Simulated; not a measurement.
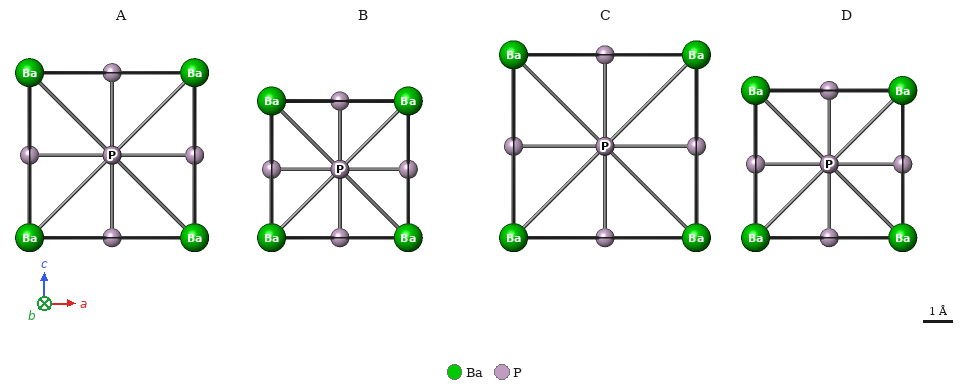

4 geometries from one relaxation of solid BaP₄ (a generated structure, set up in Pm-3m) (coarse preliminary run), in shuffled order. Style: ball-and-stick. Shown: the cell of the calculation, along the b axis.

All numbers below come from DFT PBE, scalar-relativistic, plane waves, PAW. Settings: plane-wave cutoff 420 eV; k-point mesh 4 × 4 × 4; occupations gaussian; smearing width 0.1 eV; no spin polarisation; cell and atoms relaxed; force threshold 0.04 eV/Å; at most 70 steps.

### Put them in the order of the run, from the start to the converged end.

C, A, D, B. They are steps 0, 2, 4, 8, at +1653 meV per atom, +864 meV per atom, +172 meV per atom relative to the last. No atom moves by more than 0.005 Å relative to the cell. The drawn cell changes as follows: a = b = c 6.357 → 4.752 Å (−25.2 %); the volume changes by −58.2 %. Among the contacts that change: Ba–P 5.505 → 4.116 Å, Ba–P 4.495 → 3.360 Å, P–P 3.179 → 2.376 Å. The space group stays Pm-3m (No. 221). Over 7 accepted moves (8 points after the start) the energy falls by 1653 meV per atom. All forces vanish by symmetry, so only the cell relaxes. Pressure: −8.09 GPa at the start and −0.08 GPa at the end. The SCF was repeated once at an unchanged geometry on a basis and grid sized afresh for the cell, which shifted the energy by 0.4 meV per atom at most.

The PBE cell relaxation behind this (5 atoms in its input) needed 33 s (wall time) on one thread of Arm Neoverse V2, with a peak memory of 0.5 GiB. Command: `dft run input.yaml --threads 1 --pin off --max-ram 2048MiB --backend cpu --events-out ev --progress --plain --runs-dir out`. The host was shared, and the program was a development build.
